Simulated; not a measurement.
**C6H16InN: density, localisation and related maps**

The calculation's input:

```
crystal:
  periodic: [false, false, false]
  atoms:
    - {symbol: In, position_ang: [0.345009, 0.555496, -0.008143]}
    - {symbol: C, position_ang: [2.484913, 0.191283, -0.162695]}
    - {symbol: C, position_ang: [3.090319, -0.427368, 1.094397]}
    - {symbol: H, position_ang: [2.983213, 1.141839, -0.411725]}
    - {symbol: H, position_ang: [2.629588, -0.473299, -1.031208]}
    - {symbol: H, position_ang: [4.169695, -0.626246, 0.973995]}
    - {symbol: H, position_ang: [2.984689, 0.229955, 1.973286]}
    - {symbol: H, position_ang: [2.614785, -1.387221, 1.354632]}
    - {symbol: C, position_ang: [-0.933310, 2.311633, 0.127181]}
    - {symbol: C, position_ang: [-1.775039, 2.553699, -1.122147]}
    - {symbol: H, position_ang: [-0.300994, 3.185416, 0.350146]}
    - {symbol: H, position_ang: [-1.579569, 2.161841, 1.008161]}
    - {symbol: H, position_ang: [-2.434105, 3.432205, -1.007962]}
    - {symbol: H, position_ang: [-1.152704, 2.737581, -2.012934]}
    - {symbol: H, position_ang: [-2.424292, 1.695158, -1.357986]}
    - {symbol: N, position_ang: [-0.737496, -1.191541, 0.016117]}
    - {symbol: C, position_ang: [-2.159583, -1.238696, 0.193574]}
    - {symbol: C, position_ang: [-0.148983, -2.489292, -0.143399]}
    - {symbol: H, position_ang: [-2.681991, -1.702209, -0.671751]}
    - {symbol: H, position_ang: [-2.579430, -0.228297, 0.322654]}
    - {symbol: H, position_ang: [-2.456265, -1.831197, 1.086424]}
    - {symbol: H, position_ang: [0.941064, -2.418457, -0.287167]}
    - {symbol: H, position_ang: [-0.321039, -3.146163, 0.737203]}
    - {symbol: H, position_ang: [-0.558465, -3.036121, -1.020652]}
basis:
  gaussian: {orbitals: def2-TZVP, initial_orbitals: start.molden}
hamiltonian: {xc: pbe0, dispersion: d4}
scf: {omitted_lower_state_checks: [starts]}
output: {orbitals: {seedname: orbitals}}
```

Run with:

```sh
dft run in.yaml --threads 4 --pin off --events-out ev --progress --plain --max-ram 6963MiB
```

Geometry: PBE0-D4/def2-SVP; core potentials replace the inner electrons of In.

Computed with RKS PBE0-D4/def2-TZVP.

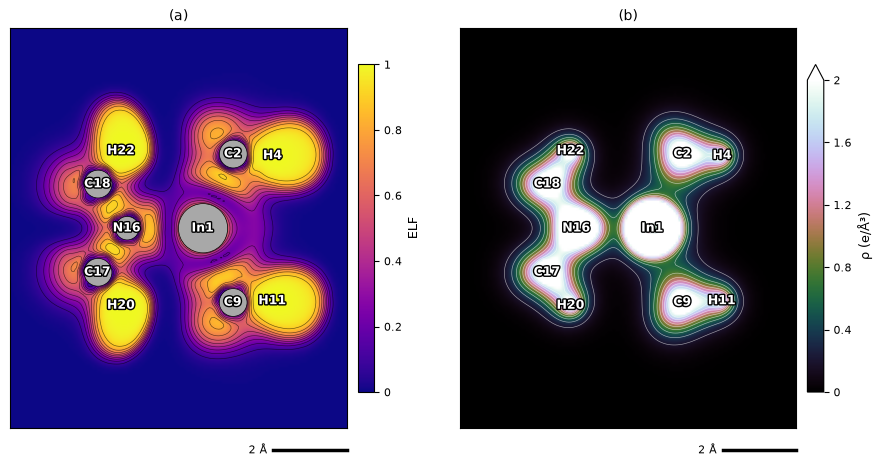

Figure 1. (a) electron localisation function; (b) electron density on the plane of atoms In1, N16 and C18. Grey discs cover the atomic cores in the ELF map.

Interpret the plot.

The plane passes through In, C, H and N nuclei.
C–N (1.43 Å): ρ is about 2 e/Å³ halfway; the ELF peaks at about 0.90 between the atoms: localised, covalent bonding.
In–N (2.06 Å): the density is about 0.72 e/Å³ at the midpoint; the ELF peaks at about 0.85 in the valence shell of N, 0.6 Å from its nucleus, and drops to about 0.15 between the two atoms.
C–In (2.18 Å): the density is about 0.66 e/Å³ at the midpoint; the ELF peaks at about 0.90 in the valence shell of C, 0.7 Å from its nucleus, and drops to about 0.20 between the two atoms.
C–H (1.10 Å): the density is about 1.9 e/Å³ at the midpoint; the ELF climbs to about 1 towards the hydrogen, as it does in any bond to H: an ordinary covalent bond to hydrogen.

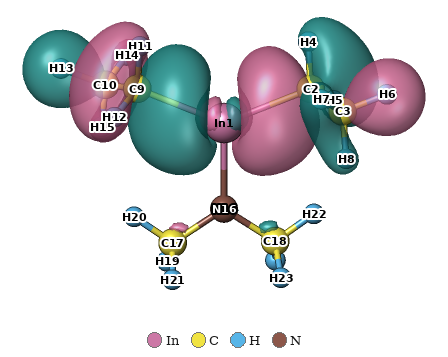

Figure 2. The HOMO−1 at ±0.06 Å⁻³ᐟ² (teal and pink are the two phases), seen at a tilt.

Describe this orbital and give its energy.

Its weight (Hirshfeld) is mainly on C2 (about 25 %), C9 (about 25 %) and In1 (about 20 %). Its energy is −6.75 eV.

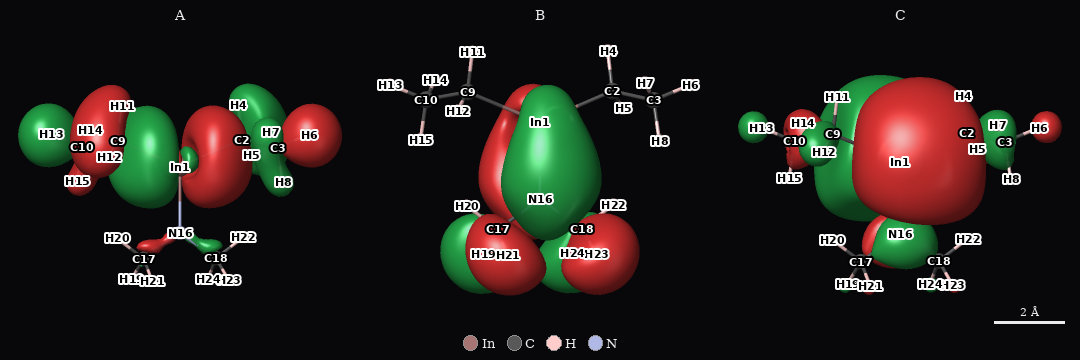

Figure 3. Three frontier orbitals at ±0.05 Å⁻³ᐟ² (green and red are the two phases), in no order.

Order the three orbitals by energy and name them.

A is the HOMO−1 (−6.75 eV). By Hirshfeld shares it lies mainly on C2 (about 25 %), C9 (about 25 %) and In1 (about 20 %). B is the HOMO (−5.55 eV). Its weight (Hirshfeld) is mainly on N16 (about 55 %), In1 (about 10 %), C18 (about 10 %) and C17 (about 10 %). C is the LUMO (−0.71 eV). It lies mainly on In1 (about 60 %) and N16 (about 5 %).

What is the HOMO–LUMO gap?

4.84 eV between the orbital energies.

The PBE0-D4/def2-TZVP single point behind this (24 atoms in its input) took 6.5 s (wall time) on 4 threads of Intel Xeon 6975P-C. The host was shared, and the program was a development build.
